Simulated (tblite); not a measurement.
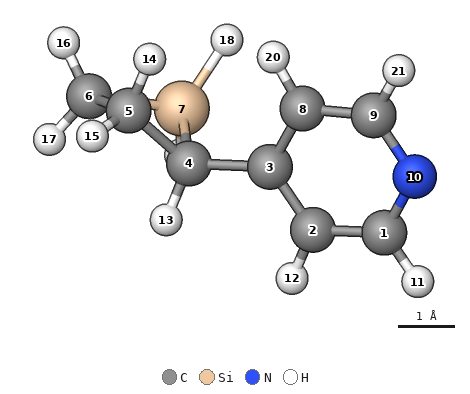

Fig. 1: The structure as given in the input (ball-and-stick view, seen at a tilt; atoms are numbered from 1 in the order of the input).

C8H11NSi: geometry relaxation

System: C8H11NSi.
Method: GFN2-xTB geometry optimisation, gas phase (tblite 0.8.0).

It belongs to a series of runs on one base structure; here: H on C replaced by 4-pyridyl.

## Input file
```
{"job": {"kind": "relax", "xc": "GFN2-xTB", "basis": "xTB"}, "charge": 0, "multiplicity": 1}
C      2.864300    -0.360900     1.466300
C      1.478500    -0.146800     1.516300
C      0.751200     0.078700     0.355900
C     -0.816800     0.330000     0.407800
C     -1.574200     1.118400    -0.701700
C     -2.907700     0.304400    -0.612600
Si    -1.871500    -1.201500    -0.116900
C      1.499400     0.099300    -0.831800
C      2.870800    -0.125700    -0.803800
N      3.560100    -0.351800     0.327500
H      3.429200    -0.540800     2.368100
H      0.982600    -0.173300     2.493600
H     -1.147000     0.647000     1.425500
H     -1.112300     1.077600    -1.711600
H     -1.700700     2.195800    -0.481000
H     -3.463500     0.215300    -1.532200
H     -3.573900     0.642500     0.189400
H     -1.324300    -1.955500    -1.276300
H     -2.422800    -1.996000     1.021400
H      1.021600     0.270600    -1.789100
H      3.448200    -0.110300    -1.715400
```

The first line tells a small driver script what to run in tblite; the rest is the geometry in Å.

Hardware: 1 CPU thread, shared host.

Run as:
```bash
OMP_NUM_THREADS=1 python <driver script> task.json out
```

## Output
```
step      E/eV     max force
  0    -743.81711    2.264
  1    -743.98021    1.007
  2    -744.06746    0.825
  3    -744.12227    0.624
  4    -744.15185    0.298
  5    -744.16533    0.286
  6    -744.18394    0.359
  7    -744.20021    0.353
  8    -744.21195    0.224
  9    -744.21931    0.216
 10    -744.22533    0.183
 11    -744.23020    0.161
 12    -744.23381    0.133
 13    -744.23631    0.112
 14    -744.23826    0.093
 15    -744.23989    0.077
 16    -744.24120    0.065
 17    -744.24218    0.063
 18    -744.24297    0.063
 19    -744.24367    0.064
 20    -744.24437    0.058
 21    -744.24519    0.071
 22    -744.24629    0.098
 23    -744.24770    0.112
 24    -744.24940    0.120
 25    -744.25137    0.120
 26    -744.25380    0.139
 27    -744.25679    0.131
 28    -744.25988    0.125
 29    -744.26253    0.126
 30    -744.26462    0.097
 31    -744.26650    0.105
 32    -744.26839    0.114
 33    -744.27001    0.105
 34    -744.27123    0.105
 35    -744.27234    0.084
 36    -744.27355    0.093
 37    -744.27474    0.091
 38    -744.27584    0.084
 39    -744.27682    0.115
 40    -744.27782    0.091
 41    -744.27878    0.069
 42    -744.27966    0.060
 43    -744.28003    0.054
 44    -744.28061    0.055
 45    -744.28111    0.051
 46    -744.28169    0.051
 47    -744.28218    0.041
 48    -744.28256    0.042
 49    -744.28286    0.047
 50    -744.28316    0.055
 51    -744.28363    0.051
 52    -744.28405    0.049
 53    -744.28459    0.054
 54    -744.28512    0.057
 55    -744.28563    0.066
 56    -744.28611    0.065
 57    -744.28648    0.077
 58    -744.28737    0.066
 59    -744.28865    0.066
 60    -744.29006    0.078
 61    -744.29128    0.109
 62    -744.29261    0.100
 63    -744.29521    0.078
 64    -744.29654    0.076
 65    -744.29769    0.060
 66    -744.29612    0.218
 67    -744.29911    0.057
 68    -744.29968    0.054
 69    -744.30136    0.054
 70    -744.30169    0.049
 71    -744.30228    0.042
 72    -744.30250    0.038
 73    -744.30285    0.043
 74    -744.30308    0.044
 75    -744.30330    0.030
 76    -744.30347    0.031
 77    -744.30364    0.036
 78    -744.30380    0.032
 79    -744.30397    0.025
 80    -744.30415    0.022
 81    -744.30433    0.022
 82    -744.30450    0.027
 83    -744.30464    0.026
 84    -744.30475    0.025
 85    -744.30485    0.021
 86    -744.30494    0.023
 87    -744.30502    0.022
 88    -744.30511    0.019
 89    -744.30520    0.023
 90    -744.30527    0.024
 91    -744.30534    0.017
 92    -744.30541    0.017
 93    -744.30549    0.018
 94    -744.30557    0.022
 95    -744.30564    0.022
 96    -744.30569    0.018
 97    -744.30574    0.014
 98    -744.30580    0.014
 99    -744.30585    0.016
100    -744.30591    0.017
101    -744.30598    0.019
102    -744.30603    0.018
103    -744.30608    0.015
104    -744.30611    0.012
105    -744.30613    0.011
106    -744.30615    0.008
```

## Trajectory as extended XYZ (Å, eV, eV/Å), 5 of the 107 frames kept, from step=0 to step=106
```
21
Properties=species:S:1:pos:R:3:forces:R:3 step=0 energy=-743.81711
C     2.8643   -0.3609    1.4663   -0.5070   0.1220  -0.9210
C     1.4785   -0.1468    1.5163    0.2690  -0.1950   0.6650
C     0.7512    0.0787    0.3559   -1.6730   1.0050  -0.1940
C    -0.8168    0.3300    0.4078    2.0550  -0.8630  -0.3960
C    -1.5742    1.1184   -0.7017   -0.2970   0.6420   0.4550
C    -2.9077    0.3044   -0.6126    0.6130   0.0040  -0.2590
Si   -1.8715   -1.2015   -0.1169   -0.1380  -0.6840   0.6230
C     1.4994    0.0993   -0.8318   -0.1740  -0.1130   0.0440
C     2.8708   -0.1257   -0.8038   -0.1160  -0.0660   1.0180
N     3.5601   -0.3518    0.3275   -0.8120   0.1550  -0.1380
H     3.4292   -0.5408    2.3681    0.0340   0.0030   0.0060
H     0.9826   -0.1733    2.4936    0.1590   0.0420  -0.4400
H    -1.1470    0.6470    1.4255    0.5450  -0.0040  -0.8030
H    -1.1123    1.0776   -1.7116   -0.2660  -0.3140   0.7390
H    -1.7007    2.1958   -0.4810    0.0750  -0.4020   0.0390
H    -3.4635    0.2153   -1.5322   -0.2090   0.2980  -0.2170
H    -3.5739    0.6425    0.1894    0.2770   0.1160  -0.3320
H    -1.3243   -1.9555   -1.2763   -0.1750   0.1900   0.4670
H    -2.4228   -1.9960    1.0214    0.2690   0.0750  -0.4890
H     1.0216    0.2706   -1.7891    0.0030   0.0130   0.1270
H     3.4482   -0.1103   -1.7154    0.0680  -0.0240   0.0030
21
Properties=species:S:1:pos:R:3:forces:R:3 step=26 energy=-744.25380
C     2.7929   -0.3402    1.4253    0.0190   0.0640   0.0450
C     1.4308   -0.1228    1.5034    0.0010  -0.0650  -0.0670
C     0.7058    0.1034    0.3300    0.0280   0.0380  -0.0240
C    -0.7595    0.2570    0.4062   -0.0600  -0.0170  -0.0160
C    -1.5206    1.1217   -0.6176    0.0260   0.0190   0.0090
C    -2.8262    0.3060   -0.6839    0.0090   0.0210  -0.0220
Si   -1.8965   -1.2401   -0.0583    0.0590   0.0230   0.0200
C     1.4297    0.1151   -0.8629    0.0280  -0.0850   0.0150
C     2.7963   -0.1031   -0.8191    0.0160   0.0530  -0.0210
N     3.4763   -0.3315    0.2916   -0.0450   0.0340   0.0230
H     3.3760   -0.5085    2.3207    0.0380  -0.0520   0.0240
H     0.9273   -0.1457    2.4625    0.0450   0.0240  -0.1020
H    -1.0213    0.5761    1.4194   -0.0100   0.0500  -0.0380
H    -1.0186    1.1175   -1.5831   -0.0070  -0.0220  -0.0100
H    -1.6473    2.1619   -0.3191   -0.0200   0.0190   0.0700
H    -3.3124    0.2949   -1.6563    0.0260   0.0010  -0.0110
H    -3.5479    0.6850    0.0395   -0.0150  -0.0400  -0.0310
H    -1.3352   -2.0894   -1.1048   -0.0030   0.0010  -0.0330
H    -2.4032   -2.0304    1.0543   -0.0820  -0.0390   0.0580
H     0.9559    0.2715   -1.8230   -0.0380   0.0140   0.1330
H     3.3889   -0.0815   -1.7252   -0.0150  -0.0410  -0.0210
21
Properties=species:S:1:pos:R:3:forces:R:3 step=53 energy=-744.28459
C     2.8522   -0.2967    1.3501   -0.0030   0.0000   0.0220
C     1.4857   -0.1470    1.5012    0.0090   0.0220   0.0040
C     0.6847    0.0514    0.3755    0.0330  -0.0100  -0.0130
C    -0.7806    0.2220    0.5201    0.0260   0.0030   0.0070
C    -1.5085    1.1654   -0.4645    0.0100   0.0180   0.0270
C    -2.7052    0.2816   -0.8742    0.0120  -0.0190   0.0030
Si   -1.9454   -1.2355    0.0036    0.0120   0.0120  -0.0260
C     1.3400    0.0497   -0.8556    0.0070   0.0130  -0.0180
C     2.7168   -0.0932   -0.8926   -0.0180  -0.0110  -0.0170
N     3.4710   -0.2595    0.1811   -0.0530  -0.0100   0.0040
H     3.4931   -0.4428    2.2098    0.0040  -0.0050   0.0210
H     1.0432   -0.1712    2.4872    0.0030   0.0030  -0.0140
H    -0.9823    0.5205    1.5515   -0.0390   0.0060  -0.0040
H    -0.8822    1.4131   -1.3188   -0.0160  -0.0030  -0.0050
H    -1.8066    2.1012    0.0062   -0.0130   0.0240   0.0100
H    -2.8514    0.2189   -1.9507    0.0040   0.0040   0.0150
H    -3.6425    0.6330   -0.4445    0.0340  -0.0150  -0.0090
H    -1.3242   -2.2383   -0.8570    0.0170  -0.0060  -0.0170
H    -2.7132   -1.8525    1.0839    0.0110   0.0010   0.0040
H     0.7937    0.1683   -1.7794   -0.0100  -0.0130   0.0130
H     3.2529   -0.0716   -1.8335   -0.0300  -0.0120  -0.0060
21
Properties=species:S:1:pos:R:3:forces:R:3 step=80 energy=-744.30415
C     2.8658   -0.2660    1.2723   -0.0050  -0.0080   0.0160
C     1.5187   -0.0662    1.5181    0.0030   0.0080  -0.0010
C     0.6423    0.0750    0.4438    0.0020  -0.0050   0.0010
C    -0.8149    0.2440    0.6524    0.0160   0.0070  -0.0020
C    -1.5388    1.2250   -0.3001   -0.0050  -0.0130  -0.0140
C    -2.5099    0.2686   -1.0251   -0.0160  -0.0060  -0.0060
Si   -1.8867   -1.2244   -0.0106    0.0040  -0.0040  -0.0010
C     1.1993   -0.0099   -0.8319   -0.0110   0.0020  -0.0070
C     2.5613   -0.2056   -0.9650   -0.0040  -0.0080   0.0020
N     3.3888   -0.3345    0.0594   -0.0060   0.0200   0.0050
H     3.5685   -0.3768    2.0882    0.0030   0.0000   0.0110
H     1.1500   -0.0199    2.5328    0.0060   0.0050  -0.0020
H    -0.9995    0.4942    1.6981    0.0090  -0.0190   0.0080
H    -0.8490    1.7185   -0.9839   -0.0080   0.0080   0.0190
H    -2.0679    1.9981    0.2558    0.0170   0.0000  -0.0020
H    -2.3384    0.2240   -2.0992    0.0030  -0.0110   0.0160
H    -3.5542    0.5384   -0.8817    0.0030   0.0040  -0.0100
H    -1.1289   -2.2487   -0.7263   -0.0110   0.0000  -0.0070
H    -2.8111   -1.8147    0.9565   -0.0010   0.0170  -0.0010
H     0.5768    0.0676   -1.7100   -0.0080   0.0070  -0.0150
H     3.0190   -0.2699   -1.9440    0.0080  -0.0030  -0.0090
21
Properties=species:S:1:pos:R:3:forces:R:3 step=106 energy=-744.30615
C     2.8742   -0.2456    1.2537   -0.0010   0.0000   0.0000
C     1.5273   -0.0608    1.5103    0.0010   0.0000   0.0030
C     0.6384    0.0599    0.4437    0.0010   0.0030   0.0040
C    -0.8164    0.2246    0.6710    0.0010  -0.0030   0.0010
C    -1.5433    1.2222   -0.2623    0.0060  -0.0050  -0.0020
C    -2.4654    0.2693   -1.0522   -0.0030   0.0010   0.0000
Si   -1.9071   -1.2246   -0.0029    0.0030   0.0000  -0.0020
C     1.1819   -0.0261   -0.8377   -0.0010   0.0040   0.0020
C     2.5450   -0.2085   -0.9818    0.0000   0.0020   0.0010
N     3.3844   -0.3173    0.0355    0.0020   0.0010  -0.0010
H     3.5863   -0.3378    2.0644    0.0010  -0.0020  -0.0060
H     1.1690   -0.0078    2.5282   -0.0020   0.0000   0.0020
H    -0.9843    0.4594    1.7232   -0.0050  -0.0020  -0.0010
H    -0.8532    1.7737   -0.8997    0.0040  -0.0010   0.0000
H    -2.1138    1.9477    0.3159   -0.0010   0.0030  -0.0040
H    -2.2071    0.2171   -2.1084    0.0000  -0.0010   0.0030
H    -3.5162    0.5445   -0.9960    0.0000   0.0040  -0.0020
H    -1.1789   -2.2896   -0.6883    0.0000  -0.0010   0.0030
H    -2.8751   -1.7517    0.9574   -0.0040  -0.0030   0.0020
H     0.5500    0.0443   -1.7100   -0.0050  -0.0010  -0.0010
H     2.9953   -0.2759   -1.9644    0.0000   0.0010  -0.0020
```

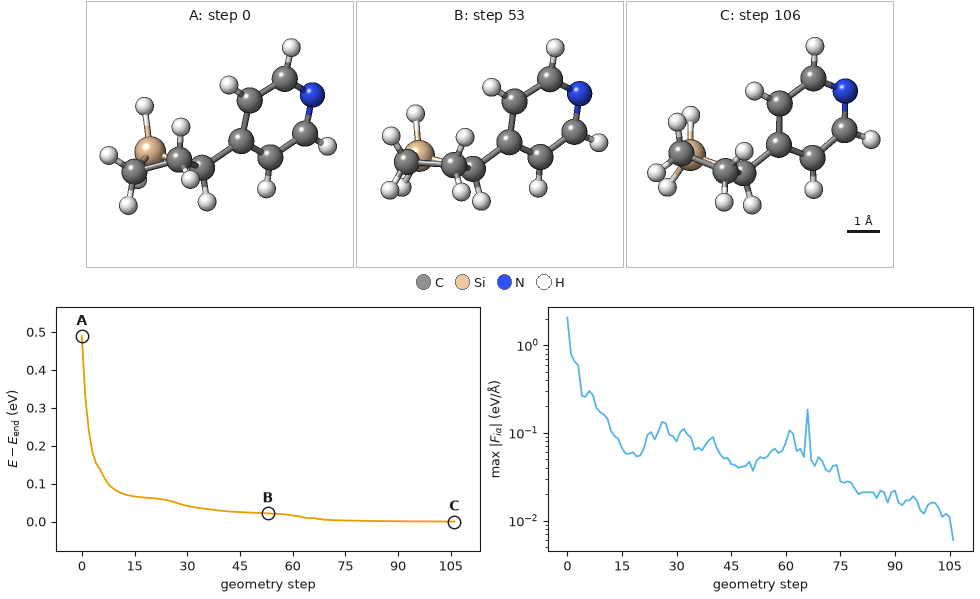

Fig. 2: Frames of the relaxation (ball-and-stick view, seen at a tilt) above the curves, on which the letters mark them (steps are counted from 0).

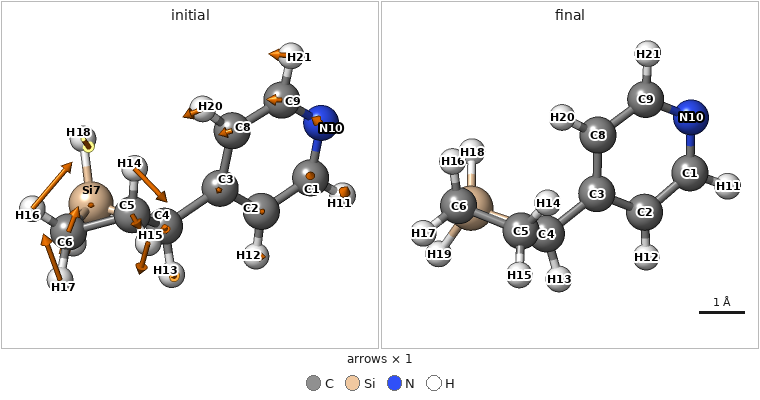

Fig. 3: Before (left) and after (right) the relaxation, at one scale (ball-and-stick view, seen at a tilt). The orange arrows give the displacements, at true length. After 106 geometry steps the energy has fallen by 0.489 eV. Largest force component: 2.1 eV/Å at the start, 0.006 eV/Å at the end. The atom that moves furthest after the best rigid fit is H16 (1.40 Å). Largest moves by element: H 1.40 Å, C 0.64 Å, N 0.32 Å, Si 0.12 Å. Among the contacts that change: C3–C4 1.589 → 1.482 Å, Si7–H18 1.487 → 1.461 Å, C4–H13 1.116 → 1.091 Å, C5–H14 1.111 → 1.089 Å. Among the angles that change: C3–C4–C5 122.5° → 116.1°, Si7–C4–H13 108.1° → 114.2°, H18–Si7–H19 117.4° → 112.0°. (Atoms are counted from 1 in the order of the input.)

## Key numbers

```csv
quantity,value
outcome,converged
total energy,−744.3062 eV
wall time,1.7 s
peak memory,0.18 GiB
```

Hardware used: one thread of Arm Neoverse N1. The machine was shared with other jobs.
